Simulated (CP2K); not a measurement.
# Hydroxyacetaldehyde: bond lengths and angles

Hydroxyacetaldehyde (C₂H₄O₂), its geometry optimised with PBE in CP2K. Hydrogen atoms carry no label.

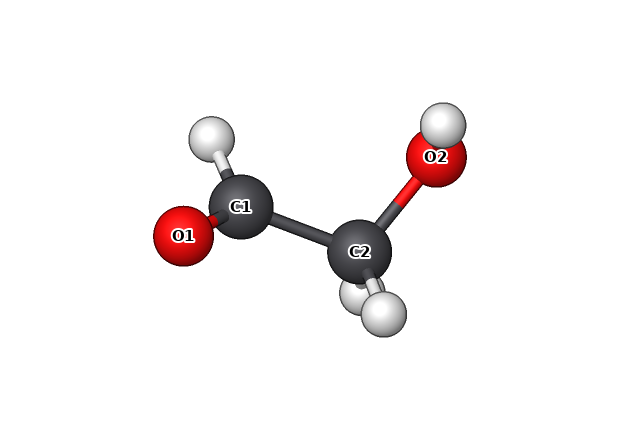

The atoms other than hydrogen don't lie in one plane. Among the bonds without hydrogen the shortest is an O–C bond with 1.219 Å, the longest a C–C bond with 1.516 Å.

| bond | length (Å) |
| --- | --- |
| O1–C1 | 1.219 |
| C1–C2 | 1.516 |
| C2–O2 | 1.436 |

| angle | degrees |
| --- | --- |
| O1–C1–C2 | 123.7 |
| C1–C2–O2 | 108.4 |

Measured cost: 2.4 min on 2 threads of Arm Neoverse V2, shared host (CP2K, relaxation, PBE, C2H4O2, 8 atoms, basis TZV2P-MOLOPT).
